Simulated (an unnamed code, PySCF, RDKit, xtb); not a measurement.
# CH6NNaOSi: a search for the lowest isomer, part 3 of 3

Task: start from the formula CH6NNaOSi, draw up candidate structures, narrow them down in stages, and characterise the one that lies lowest at 298.15 K.

xtb, the unnamed code and PySCF; isolated molecules. The steps go on from the part before.

### 14 Density, orbitals and dipole (PBE0/def2-TZVPD)

Contents of input.yaml:

```yaml
crystal:
  periodic: [false, false, false]
  atoms:
    - {symbol: C, position_ang: [1.546487, 0.794182, 1.666367]}
    - {symbol: N, position_ang: [2.136130, 3.435763, 0.443596]}
    - {symbol: Na, position_ang: [-0.032619, 4.203889, -0.258272]}
    - {symbol: O, position_ang: [-0.104929, 2.126081, -0.409387]}
    - {symbol: Si, position_ang: [1.377333, 1.797645, 0.081720]}
    - {symbol: H, position_ang: [1.037262, 1.292158, 2.508404]}
    - {symbol: H, position_ang: [1.072638, -0.192049, 1.538965]}
    - {symbol: H, position_ang: [2.600641, 0.629422, 1.943638]}
    - {symbol: H, position_ang: [2.302120, 1.191514, -0.946220]}
    - {symbol: H, position_ang: [2.959595, 3.621432, -0.129544]}
    - {symbol: H, position_ang: [2.452402, 3.523881, 1.409845]}
basis:
  gaussian: {orbitals: def2-TZVPD}
hamiltonian: {xc: {name: PBE0}}
output: {forces: true, orbitals: {seedname: orbitals}}
```

Run with:

```sh
$ dft run input.yaml --threads 2 --pin off --max-ram 4350MiB --events-out events.jsonl --progress --plain --runs-dir runs
```

Log (excerpt; [...] marks lines left out):

```text
Warning: RAYON_NUM_THREADS=2 ignored (pool sized by the plan → 2); use --threads N
Functional definition: PBE0
  name "PBE0"
[...]
1469 factors; their error is unknown
[...]
mean field -16960.13954407 eV, -623.2736322493 hartree, gradient 1.3e-5 eV, S^2 0.000000; 0 other end points of the search recorded, 0 dependent functions left out
[...]
reference -16960.13959364 eV, -623.2736340709 hartree; 26, 26 occupied and 220, 220 virtual orbitals, 1469 factors
[...]
Atom 6 at     1.072638    -0.192049     1.538965 Å, force     0.114457     0.234809     0.035852 eV/Å
Atom 7 at     2.600641     0.629422     1.943638 Å, force    -0.256844     0.051255    -0.080570 eV/Å
Atom 8 at     2.302120     1.191514    -0.946220 Å, force    -0.103968     0.059304     0.055993 eV/Å
Atom 9 at     2.959595     3.621432    -0.129544 Å, force    -0.216449    -0.042031     0.129698 eV/Å
Atom 10 at     2.452402     3.523881     1.409845 Å, force    -0.094075    -0.020530    -0.241508 eV/Å
Dipole moment:     0.006069     1.361728     0.162279 e Å
```

Run time: 11 s. Hardware: 2 threads of Arm Neoverse V1, shared host; peak memory 0.78 GiB.

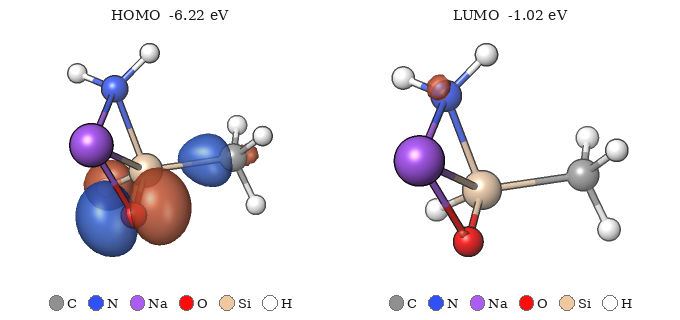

Frontier orbitals of this run, surfaces at ±0.2 Å^-3/2.

### 15 Frequencies after a tight-binding relaxation (GFN2-xTB)

Contents of start.xyz:

```xyz
11
c524a
C      1.546487     0.794182     1.666367
N      2.136130     3.435763     0.443596
Na    -0.032619     4.203889    -0.258272
O     -0.104929     2.126081    -0.409387
Si     1.377333     1.797645     0.081720
H      1.037262     1.292158     2.508404
H      1.072638    -0.192049     1.538965
H      2.600641     0.629422     1.943638
H      2.302120     1.191514    -0.946220
H      2.959595     3.621432    -0.129544
H      2.452402     3.523881     1.409845
```

Run with:

```sh
$ xtb start.xyz --gfn 2 --ohess tight
```

Log (excerpt; [...] marks lines left out):

```text
[...]
         ::                     SUMMARY                     ::
         :::::::::::::::::::::::::::::::::::::::::::::::::::::
         :: total energy             -14.228061808262 Eh    ::
         :: gradient norm              0.000616888549 Eh/a0 ::
         :: HOMO-LUMO gap              1.886448050133 eV    ::
         ::.................................................::
         :: SCC energy               -14.378123564352 Eh    ::
         :: -> isotropic ES            0.132801234731 Eh    ::
         :: -> anisotropic ES          0.006802695685 Eh    ::
         :: -> anisotropic XC          0.000003362396 Eh    ::
         :: -> dispersion             -0.006480259367 Eh    ::
         :: repulsion energy           0.150061756090 Eh    ::
         :: add. restraining           0.000000000000 Eh    ::
         :: total charge              -0.000000000000 e     ::
         :::::::::::::::::::::::::::::::::::::::::::::::::::::
[...]
          | TOTAL ENERGY              -14.228061808262 Eh   |
          | TOTAL ENTHALPY            -14.143961124622 Eh   |
          | TOTAL FREE ENERGY         -14.185214532068 Eh   |
          | GRADIENT NORM               0.000616865901 Eh/α |
[...]
```

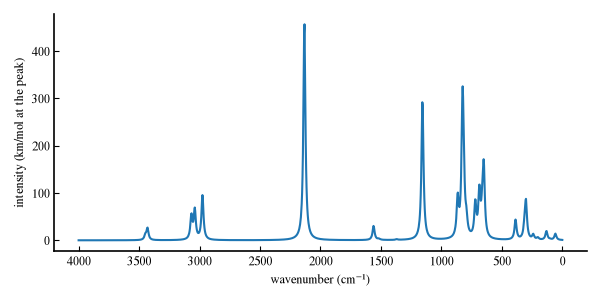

Harmonic infrared spectrum, unscaled, lines broadened by 10 cm⁻¹.

### 16 Electronic excitations (TD-PBE0/def2-SVPD)

An in-house driver calls PySCF's response routines at TD-PBE0/def2-SVPD; it has no typed input.

Log:

```text
coarse grid: 10208 points
cycle   1  E = -622.6196094643  dE =  2.394e-01  |g| = 1.020e+00  |ddm| = 3.759e+00
cycle   2  E = -619.5595226133  dE =  3.060e+00  |g| = 3.070e+00  |ddm| = 4.841e+00
cycle   3  E = -622.8088731532  dE = -3.249e+00  |g| = 3.877e-01  |ddm| = 4.351e+00
cycle   4  E = -622.8357345067  dE = -2.686e-02  |g| = 2.537e-01  |ddm| = 7.317e-01
cycle   5  E = -622.8494199159  dE = -1.369e-02  |g| = 5.257e-02  |ddm| = 3.272e-01
cycle   6  E = -622.8500425794  dE = -6.227e-04  |g| = 1.521e-02  |ddm| = 7.964e-02
cycle   7  E = -622.8500940447  dE = -5.147e-05  |g| = 4.884e-03  |ddm| = 2.227e-02
cycle   8  E = -622.8500996547  dE = -5.610e-06  |g| = 8.287e-04  |ddm| = 5.800e-03
final grid: 88880 points
cycle   9  E = -622.9207922747  dE = -1.275e-05  |g| = 1.014e-02  |ddm| = 6.870e-02
cycle  10  E = -622.9207397989  dE =  5.248e-05  |g| = 1.896e-02  |ddm| = 2.554e-02
cycle  11  E = -622.9208132406  dE = -7.344e-05  |g| = 1.626e-03  |ddm| = 1.648e-02
cycle  12  E = -622.9208138161  dE = -5.756e-07  |g| = 1.749e-04  |ddm| = 1.676e-03
cycle  13  E = -622.9208138213  dE = -5.144e-09  |g| = 1.016e-04  |ddm| = 4.142e-04
cycle  14  E = -622.9208138237  dE = -2.408e-09  |g| = 1.918e-05  |ddm| = 1.144e-04
cycle  15  E = -622.9208138238  dE = -9.027e-11  |g| = 5.130e-06  |ddm| = 3.201e-05
converged SCF energy = -622.9208138238

Static polarisability (au): isotropic 62.066, principal 58.353 59.390 68.453

Singlet excitations
state   eV       nm        f      main configurations
  1   4.2237    293.5   0.00877   H->L 0.98
  2   4.5916    270.0   0.01892   H-1->L 0.98
  3   5.5060    225.2   0.00370   H->L+1 0.95
  4   5.5086    225.1   0.08446   H-2->L 0.87, H->L+2 0.11
  5   5.6073    221.1   0.04168   H->L+2 0.84, H-2->L 0.10
  6   5.8788    210.9   0.01304   H-1->L+1 0.83, H-1->L+2 0.13
  7   5.9064    209.9   0.00847   H-1->L+2 0.85, H-1->L+1 0.13
  8   5.9548    208.2   0.02375   H->L+3 0.94

Triplet excitations (Tamm-Dancoff, eV): 4.1684 4.4531 5.2192
```

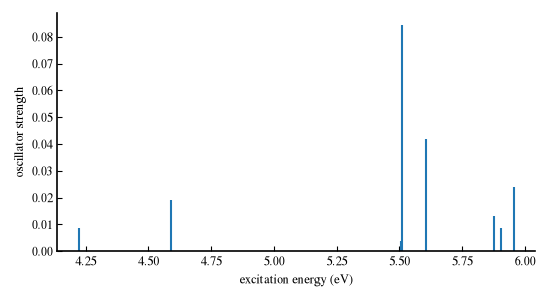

Vertical excitations as sticks.

The roots found:

```tsv
excited state	energy (eV)	strength
1	4.224	0.0088
2	4.592	0.0189
3	5.506	0.0037
4	5.509	0.0845
5	5.607	0.0417
6	5.879	0.0130
7	5.906	0.0085
8	5.955	0.0238
```

### 17 NMR shieldings (GIAO PBE0/pcSseg-1)

An in-house driver calls PySCF's response routines at GIAO PBE0/pcSseg-1; it has no typed input.

Log:

```text
coarse grid: 10208 points
cycle   1  E = -622.8786056185  dE =  2.697e-01  |g| = 1.070e+00  |ddm| = 2.810e+00
cycle   2  E = -620.3462441404  dE =  2.532e+00  |g| = 2.836e+00  |ddm| = 4.134e+00
cycle   3  E = -623.0614920352  dE = -2.715e+00  |g| = 4.632e-01  |ddm| = 3.862e+00
cycle   4  E = -623.1023152738  dE = -4.082e-02  |g| = 2.342e-01  |ddm| = 5.249e-01
cycle   5  E = -623.1137331960  dE = -1.142e-02  |g| = 5.490e-02  |ddm| = 2.177e-01
cycle   6  E = -623.1143061479  dE = -5.730e-04  |g| = 1.759e-02  |ddm| = 6.164e-02
cycle   7  E = -623.1143735566  dE = -6.741e-05  |g| = 4.968e-03  |ddm| = 1.654e-02
cycle   8  E = -623.1143792475  dE = -5.691e-06  |g| = 8.001e-04  |ddm| = 4.932e-03
final grid: 88880 points
cycle   9  E = -623.1509791219  dE = -1.313e-05  |g| = 1.064e-02  |ddm| = 1.578e-02
cycle  10  E = -623.1509310705  dE =  4.805e-05  |g| = 1.897e-02  |ddm| = 2.244e-02
cycle  11  E = -623.1509997300  dE = -6.866e-05  |g| = 1.892e-03  |ddm| = 1.586e-02
cycle  12  E = -623.1510003797  dE = -6.497e-07  |g| = 3.030e-04  |ddm| = 1.576e-03
cycle  13  E = -623.1510003971  dE = -1.742e-08  |g| = 9.438e-05  |ddm| = 2.893e-04
cycle  14  E = -623.1510003986  dE = -1.535e-09  |g| = 3.000e-05  |ddm| = 9.202e-05
cycle  15  E = -623.1510003988  dE = -2.094e-10  |g| = 6.861e-06  |ddm| = 2.670e-05
converged SCF energy = -623.1510003988

GIAO shielding tensors (ppm)
atom      isotropic    diamagn.    paramagn.     s11        s22        s33       span
  0 C      179.897     257.501     -77.604    171.316    177.320    191.055     19.739
  1 N      225.561     319.129     -93.567    193.351    214.531    268.802     75.451
  2 Na     559.288     626.549     -67.262    532.695    553.440    591.727     59.032
  3 O      201.323     388.629    -187.306    137.327    178.409    288.232    150.905
  4 Si     380.130     878.460    -498.330    317.626    339.215    483.548    165.922
  5 H       31.513      31.870      -0.357     28.109     29.681     36.749      8.640
  6 H       30.883      34.478      -3.596     27.034     28.226     37.387     10.353
  7 H       31.575      30.597       0.979     27.760     29.230     37.736      9.976
  8 H       25.922      30.215      -4.293     23.061     23.273     31.433      8.373
  9 H       30.704      29.480       1.224     25.462     25.778     40.873     15.412
 10 H       31.074      29.779       1.295     25.338     27.831     40.052     14.714
```

Isotropic shieldings (absolute, not shifts):

```tsv
atoms	shielding (ppm)
C1	179.9
N2	225.6
Na3	559.3
O4	201.3
Si5	380.1
H6	31.51
H7	30.88
H8	31.58
H9	25.92
H10	30.70
H11	31.07
```

### 18 The cation at the same geometry (PBE0/def2-TZVPD)

input.yaml: that of step 14 with these lines changed.

```diff
@@ -4,3 +4,3 @@
     - {symbol: C, position_ang: [1.546487, 0.794182, 1.666367]}
-    - {symbol: N, position_ang: [2.136130, 3.435763, 0.443596]}
+    - {symbol: "N", position_ang: [2.136130, 3.435763, 0.443596]}
     - {symbol: Na, position_ang: [-0.032619, 4.203889, -0.258272]}
@@ -16,3 +16,4 @@
   gaussian: {orbitals: def2-TZVPD}
+total_charge: 1
+magnetization: {spin_polarized: true, initial_magnetization: 1}
 hamiltonian: {xc: {name: PBE0}}
-output: {forces: true, orbitals: {seedname: orbitals}}
```

Run with:

```sh
$ dft run input.yaml --threads 2 --pin off --max-ram 4350MiB --events-out events.jsonl --progress --plain --runs-dir runs
```

Log (excerpt; [...] marks lines left out):

```text
Warning: RAYON_NUM_THREADS=2 ignored (pool sized by the plan → 2); use --threads N
[... 2 set-up lines as earlier in the session ...]
[...]
1469 factors; their error is unknown
[...]
mean field -16951.89657787 eV, -622.9707088285 hartree, gradient 5.7e-6 eV, S^2 0.760058; 4 other end points of the search recorded, 0 dependent functions left out
reference -16951.89661942 eV, -622.9707103554 hartree; 26, 25 occupied and 220, 221 virtual orbitals, 1469 factors
Total energy: -16951.89661942 eV, -622.9707103554 hartree
```

Run time: 41 s. Hardware: 2 threads of Arm Neoverse V1, shared host; peak memory 1.3 GiB.

Difference from the parent: 8.24 eV.

### 19 The anion at the same geometry (PBE0/def2-TZVPD)

input.yaml: that of step 18 with these lines changed.

```diff
@@ -16,4 +16,5 @@
   gaussian: {orbitals: def2-TZVPD}
-total_charge: 1
+total_charge: -1
 magnetization: {spin_polarized: true, initial_magnetization: 1}
-hamiltonian: {xc: {name: PBE0}}
+hamiltonian: {xc: pbe0}
+scf: {lower_state_search: "off"}
```

Run with:

```sh
$ dft run input.yaml --threads 2 --pin off --max-ram 4350MiB --events-out events.jsonl --progress --plain --runs-dir runs
```

Log (excerpt; [...] marks lines left out):

```text
Warning: RAYON_NUM_THREADS=2 ignored (pool sized by the plan → 2); use --threads N
[... 2 set-up lines as earlier in the session ...]
[...]
1469 factors; their error is unknown
[...]
mean field -16960.45574379 eV, -623.2852523744 hartree, gradient 1.8e-6 eV, S^2 0.750053; 0 other end points of the search recorded, 0 dependent functions left out
reference -16960.45582792 eV, -623.2852554663 hartree; 27, 26 occupied and 219, 220 virtual orbitals, 1469 factors
Total energy: -16960.45582792 eV, -623.2852554663 hartree
Checks for a lower state left out: stability, starts, cluster_reference, orbital_swaps, neighbouring_geometries, increment
```

Wall time 11 s (2 threads of Arm Neoverse V1, shared host); peak memory 0.86 GiB.

Parent less the species with the added electron: 0.32 eV.

### 20 The triplet at the same geometry (PBE0/def2-TZVPD)

input.yaml: that of step 19 with these lines changed.

```diff
@@ -4,3 +4,3 @@
     - {symbol: C, position_ang: [1.546487, 0.794182, 1.666367]}
-    - {symbol: "N", position_ang: [2.136130, 3.435763, 0.443596]}
+    - {symbol: N, position_ang: [2.136130, 3.435763, 0.443596]}
     - {symbol: Na, position_ang: [-0.032619, 4.203889, -0.258272]}
@@ -15,6 +15,8 @@
 basis:
-  gaussian: {orbitals: def2-TZVPD}
-total_charge: -1
-magnetization: {spin_polarized: true, initial_magnetization: 1}
-hamiltonian: {xc: pbe0}
-scf: {lower_state_search: "off"}
+  gaussian:
+    orbitals: def2-TZVPD
+magnetization:
+  spin_polarized: true
+  initial_magnetization: 2
+hamiltonian:
+  xc: pbe0
```

Run with:

```sh
$ dft run input.yaml --threads 2 --pin off --max-ram 4350MiB --events-out events.jsonl --progress --plain --runs-dir runs
```

Log (excerpt; [...] marks lines left out):

```text
Warning: RAYON_NUM_THREADS=2 ignored (pool sized by the plan → 2); use --threads N
[... 2 set-up lines as earlier in the session ...]
[...]
1469 factors; their error is unknown
[...]
mean field -16955.59461123 eV, -623.1066090478 hartree, gradient 1.4e-5 eV, S^2 2.007452; 6 other end points of the search recorded, 0 dependent functions left out
reference -16955.59467446 eV, -623.1066113715 hartree; 27, 25 occupied and 219, 221 virtual orbitals, 1469 factors
Total energy: -16955.59467446 eV, -623.1066113715 hartree
```

It took 51 s on 2 threads of Arm Neoverse V1, shared host; peak memory 1.3 GiB.

It lies 4.54 eV above the singlet.

### 21 What came out

This closing draws on all 3 parts.

| quantity | value |
| --- | --- |
| lowest structure found | [CH3][SiH]1[NH2][Na][O]1 ‡, singlet, C1 |
| next finalist | [CH3][NH]1[Na][O][SiH2]1 ‡, singlet, 20.9 kcal/mol higher in G |
| share at equilibrium, among the finalists | 100.0 % |
| funnel | 127 starts, 117 minima at GFN2-xTB, 19 screening runs, 1 rescued, 3 relaxed, 2 ranked |
| harmonic wavenumbers, lowest and highest (PBE0-D3(BJ)/def2-SVP) | 51 and 3615 cm⁻¹ |
| rotational constants, same geometry | 0.1897, 0.07981, 0.06625 cm⁻¹ |
| dipole moment (PBE0/def2-TZVPD) | 6.59 D |
| HOMO energy (PBE0/def2-TZVPD) | -6.22 eV |
| LUMO energy (PBE0/def2-TZVPD) | -1.02 eV |
| HOMO–LUMO gap (PBE0/def2-TZVPD) | 5.20 eV |
| lowest excitation (TD-PBE0/def2-SVPD) | 4.22 eV (f = 0.009) |
| lowest triplet excitation, same level, Tamm-Dancoff | 4.17 eV |
| vertical ionisation energy | 8.24 eV |
| vertical electron affinity | 0.32 eV |
| vertical triplet less singlet | +4.54 eV |

**Reading.** The lowest structure found is `[CH3][SiH]1[NH2][Na][O]1` ‡. The margin of 20.9 kcal/mol over the next finalist is beyond the usual error of the last level; it says nothing of structures that weren't ranked. HF/STO-3G, r2SCAN-D4/def2-SVP, PBE0-D3(BJ)/def2-SVP, HF/def2-SVP and MP2/def2-SVP already put its bonding pattern lowest among the structures in one piece; GFN2-xTB favours the singlet [CH3][NH]1[Na][O][SiH2]1 ‡. 3 minima inside the window were never screened. The search is not exhaustive (a finite list of starts, one conformer a finalist), so a lower isomer can't be ruled out. Patterns outside the rules of the enumeration were met only by chance. Bonds to the alkali or alkaline-earth atom are largely ionic, and its place along soft bends is ill-defined. The lowest isomer need not be the one that is made and kept in a bottle, which depends on barriers.

‡ marks the bonded skeleton alone, with all bonds drawn single: no Lewis structure was assigned that passes a check against the bond lengths.
